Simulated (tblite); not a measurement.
# Si2H4Cl (SMILES [SiH2][SiH2]Cl) at GFN2-xTB

Aim: the vertical ionisation energy of Si2H4Cl at GFN2-xTB, from 2 runs. 

The results are computed with tblite 0.8.0.

17 further runs of the same task are left out: 3 that didn't finish, 14 set aside as unsound or not needed.

### Step 1. The structure to begin with

Si2H4Cl: 7 atoms, total charge 0, spin state doublet. As SMILES, `[SiH2][SiH2]Cl`. The coordinates come from a PBE0-D4/def2-TZVP relaxation. This is one conformer, not always the lowest.

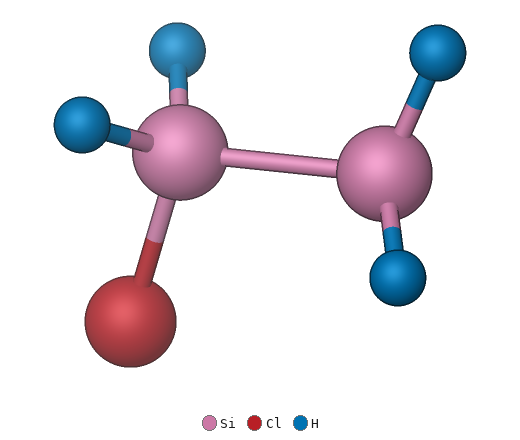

The structure, seen from a chosen angle (silicon pink, chlorine red, hydrogen blue).

### Step 2. Energy and gradient at GFN2-xTB

Input file start.xyz:

```xyz
7

Si    -1.304600     0.197100    -0.490100
Si     0.776300    -0.077600     0.507200
Cl     0.893700    -2.004700     1.231800
H     -1.568700    -0.750400    -1.605500
H     -1.580900     1.597700    -0.913100
H      0.925300     0.861100     1.647000
H      1.920200     0.108800    -0.423000
```

Input file xtb_job.py:

```python
import json
import numpy as np
from ase.io import read
from tblite.ase import TBLite
from ase.units import kJ, mol as mol_
from ase.units import Debye

atoms = read("start.xyz")
start = atoms.get_positions()

atoms.calc = TBLite(
    method="GFN2-xTB",
    charge=0,
    multiplicity=2,
    accuracy=0.1,
    spin_polarization=1.0,
)
print(f"E: {atoms.get_potential_energy() / (kJ / mol_):.6f} kJ/mol")
print(f"Dipole: {np.linalg.norm(atoms.get_dipole_moment()) / Debye:.4f} D")
for a, q in zip(atoms, atoms.get_charges()):
    print(f"{a.symbol}{a.index + 1} {q:+.4f}")
print("Forces (eV/angstrom):")
for a, F in zip(atoms, atoms.get_forces()):
    print(f"{a.symbol:<2} {F[0]:11.6f} {F[1]:11.6f} {F[2]:11.6f}")
json.dump(dict(energy=atoms.get_potential_energy(), forces=atoms.get_forces().tolist(), dipole=atoms.get_dipole_moment().tolist(), charges=atoms.get_charges().tolist(),
               symbols=atoms.get_chemical_symbols(), start=start.tolist(), final=atoms.positions.tolist()), open("results.json", "w"))
```

Command:

```bash
$ python xtb_job.py
```

Log:

```text
------------------------------------------------------------
  cycle        total energy    energy error   density error
------------------------------------------------------------
      1     -9.940635112326  -9.9824569E+00   2.7825433E-01
      2     -10.02286811062  -8.2232998E-02   1.4758841E-01
      3     -10.01444860398   8.4195066E-03   8.6850418E-02
      4     -10.03426195680  -1.9813353E-02   2.5277926E-02
      5     -10.03491665173  -6.5469493E-04   1.1146702E-02
      6     -10.03495623810  -3.9586365E-05   6.6892531E-03
      7     -10.03502098805  -6.4749958E-05   2.9535646E-03
      8     -10.03502593201  -4.9439617E-06   2.2425016E-03
      9     -10.03505011227  -2.4180251E-05   1.0524827E-03
     10     -10.03505560822  -5.4959565E-06   7.5378279E-04
     11     -10.03505812357  -2.5153505E-06   3.3222482E-04
     12     -10.03505839223  -2.6865277E-07   1.4159550E-04
     13     -10.03505842428  -3.2050202E-08   4.4912105E-05
     14     -10.03505843211  -7.8297546E-09   1.9467950E-05
     15     -10.03505843359  -1.4868746E-09   4.5351697E-06
     16     -10.03505843366  -6.7441164E-11   2.0555870E-06
     17     -10.03505843367  -9.7770680E-12   1.0395204E-06
------------------------------------------------------------

 total:                                   0.009 sec
E: -26347.042292 kJ/mol
Dipole: 1.6948 D
Si1 +0.2818
Si2 +0.4105
Cl3 -0.3378
H4 -0.0785
H5 -0.0942
H6 -0.0977
H7 -0.0840
Forces (eV/angstrom):
Si    0.529703    0.016426   -0.151723
Si   -0.383452    0.144103   -0.156678
Cl    0.054090    0.372669   -0.112758
H    -0.093387    0.332917    0.251406
H    -0.023101   -0.444925    0.050923
H     0.074128   -0.311267   -0.244897
H    -0.157980   -0.109923    0.363726
```

Wall time 0.85 s (1 thread of Intel Xeon at 2.70GHz, shared host).

### Step 3. The singlet cation at the same level

Input file calc.py:

```python
"""GFN2-xTB energy and gradient with ASE"""
import json
import numpy as np
from ase import Atoms
from ase.units import Bohr
from tblite.ase import TBLite
from ase.units import kcal, mol as mol_
from ase.units import Debye

molecule = Atoms(["Si", "Si", "Cl", "H", "H", "H", "H"], positions=Bohr * np.array([
    [-2.465337, 0.372465, -0.926155],
    [1.466994, -0.146643, 0.958469],
    [1.688848, -3.788334, 2.327765],
    [-2.964413, -1.418050, -3.033955],
    [-2.987468, 3.019215, -1.725509],
    [1.748564, 1.627243, 3.112379],
    [3.628652, 0.205602, -0.799354],
]))
start = molecule.get_positions()

molecule.calc = TBLite(method="GFN2-xTB", charge=1, accuracy=0.1, spin_polarization=1.0)
print(f"Potential energy: {molecule.get_potential_energy() / (kcal / mol_):.6f} kcal/mol")
print(f"Dipole: {np.linalg.norm(molecule.get_dipole_moment()) / Debye:.4f} D")
for a, q in zip(molecule, molecule.get_charges()):
    print(f"{a.symbol}{a.index + 1} {q:+.4f}")
print("Forces (eV/angstrom):")
for a, F in zip(molecule, molecule.get_forces()):
    print(f"{a.symbol:<2} {F[0]:11.6f} {F[1]:11.6f} {F[2]:11.6f}")
json.dump(dict(energy=molecule.get_potential_energy(), forces=molecule.get_forces().tolist(), dipole=molecule.get_dipole_moment().tolist(), charges=molecule.get_charges().tolist(),
               symbols=molecule.get_chemical_symbols(), start=start.tolist(), final=molecule.positions.tolist()), open("results.json", "w"))
```

Command:

```bash
$ python calc.py
```

Log:

```text
------------------------------------------------------------
  cycle        total energy    energy error   density error
------------------------------------------------------------
      1     -9.510976144593  -9.5527980E+00   2.7987835E-01
      2     -9.618267821139  -1.0729168E-01   2.0050243E-01
      3     -9.620806343359  -2.5385222E-03   1.2125911E-01
      4     -9.620285481180   5.2086218E-04   1.8240210E-02
      5     -9.621074146097  -7.8866492E-04   1.9338710E-02
      6     -9.621968551185  -8.9440509E-04   7.3785866E-03
      7     -9.622102336613  -1.3378543E-04   4.2180395E-03
      8     -9.622174552015  -7.2215402E-05   3.0857761E-03
      9     -9.622137091036   3.7460980E-05   3.8521396E-03
     10     -9.622209913731  -7.2822696E-05   1.0163107E-03
     11     -9.622213286857  -3.3731263E-06   3.5353747E-04
     12     -9.622213210018   7.6839632E-08   3.7018112E-04
     13     -9.622213593848  -3.8383054E-07   7.8328879E-05
     14     -9.622213612623  -1.8774859E-08   4.5390927E-05
     15     -9.622213617578  -4.9546802E-09   1.9012776E-05
     16     -9.622213614792   2.7853719E-09   3.0386538E-05
     17     -9.622213618602  -3.8096566E-09   3.7155818E-06
     18     -9.622213618637  -3.5106140E-11   1.0455310E-06
------------------------------------------------------------

 total:                                   0.014 sec
Potential energy: -6038.030205 kcal/mol
Dipole: 3.2742 D
Si1 +0.5486
Si2 +0.4452
Cl3 -0.1405
H4 +0.0590
H5 +0.0498
H6 +0.0186
H7 +0.0194
Forces (eV/angstrom):
Si    0.709932    0.447484   -1.383239
Si    1.159771   -1.026195    1.459194
Cl   -0.111698    0.796766   -0.377116
H    -0.545077    0.201475    0.378056
H    -0.482653   -0.413404    0.210330
H    -0.154844   -0.058718   -0.285154
H    -0.575431    0.052592   -0.002071
```

Run time: 0.28 s. Hardware: 1 thread of Intel Xeon at 2.70GHz, shared host.

### Step 4. Results

Level: GFN2-xTB.

| quantity | value |
| --- | --- |
| doublet Si2H4Cl: total energy | -10.03506 Eh |
| doublet Si2H4Cl: dipole moment | 1.69 D |
| doublet Si2H4Cl: largest force on an atom | 0.551 eV/Å |
| singlet cation: total energy | -9.62221 Eh |
| singlet cation: largest force on an atom | 2.128 eV/Å |
| vertical ionisation energy (to the singlet cation) | 11.234 eV |

In words: Removing an electron at fixed nuclei costs 11.23 eV (259 kcal/mol). The largest force (doublet Si2H4Cl) is 0.55 eV/Å: the shape isn't a stationary point for this species at this level. Only the singlet of the ionised species was computed; a triplet could lie lower. xTB total energies overstate such differences by several eV unless an empirical shift is taken off; none is applied here.
